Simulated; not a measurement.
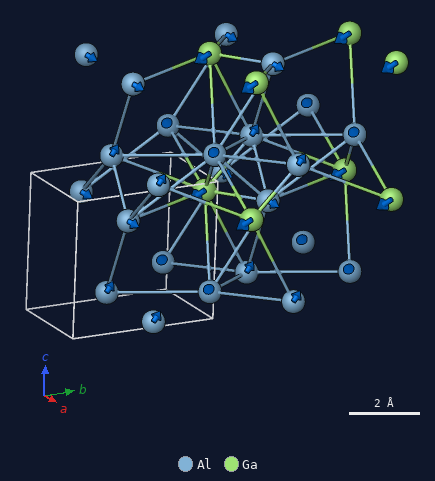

A relaxation of a crystal of Al₃Ga (a generated structure, set up in R3m) (coarse preliminary run). The starting structure is drawn; blue arrows show the displacements (the part carried along by the change of the cell is left out), at their true length.

Style: ball-and-stick. Shown: the cell of the calculation, repeated 2 × 2 × 2 with one cell outlined, slightly off an axis.

Level of theory: DFT PBE, scalar-relativistic, plane waves, PAW. Settings: plane-wave cutoff 420 eV; k-point mesh 6 × 6 × 6; occupations gaussian; smearing width 0.1 eV; no spin polarisation; cell and atoms relaxed; force threshold 0.04 eV/Å; at most 70 steps.

**Atoms of which element are displaced furthest, and by how much?**

Gallium: up to 0.66 Å, against 0.42 Å for aluminium.

**Describe the change and its energy.**

The Ga atom moves most relative to the cell: 0.66 Å along [−1 −1 −1]. Largest moves by element: Ga 0.66 Å, Al 0.42 Å. The volume changes by −2.7 %, with a = b = c 4.128 → 4.069 Å (−1.4 %), α 83.9° → 90.2°, β 83.9° → 90.2°, γ 83.9° → 90.2°. Among the contacts that change: Al–Ga 4.088 → 2.872 Å, Al–Ga 2.068 → 2.872 Å, Al–Al 2.174 → 2.882 Å, Al–Al 3.347 → 2.882 Å. Bond angles that change, for instance: Ga–Al–Ga 138.8° → 180.0°, Ga–Al–Ga 109.5° → 90.0°, Al–Al–Ga 68.4° → 60.0°. The space group (tolerance 0.01 Å) goes from R3m (No. 160) to R-3m (No. 166). The energy falls by 1782 meV per atom in 6 accepted moves (7 points after the start). Largest force component: 13 eV/Å at the start, 0.0005 eV/Å at the end. The pressure goes from 38.75 to 0.26 GPa. The SCF was repeated once at an unchanged geometry on a basis and grid sized afresh for the cell, which shifted the energy by 0.3 meV per atom at most.

The PBE cell relaxation behind this (4 atoms in its input) needed 20 s (wall time) on one thread of Intel Xeon 6975P-C (Granite Rapids), with a peak memory of 0.4 GiB. Command: `dft run input.yaml --threads 1 --pin off --max-ram 2560MiB --backend cpu --events-out ev --progress --plain --runs-dir out`. The host was shared with other jobs. The program was a development build.
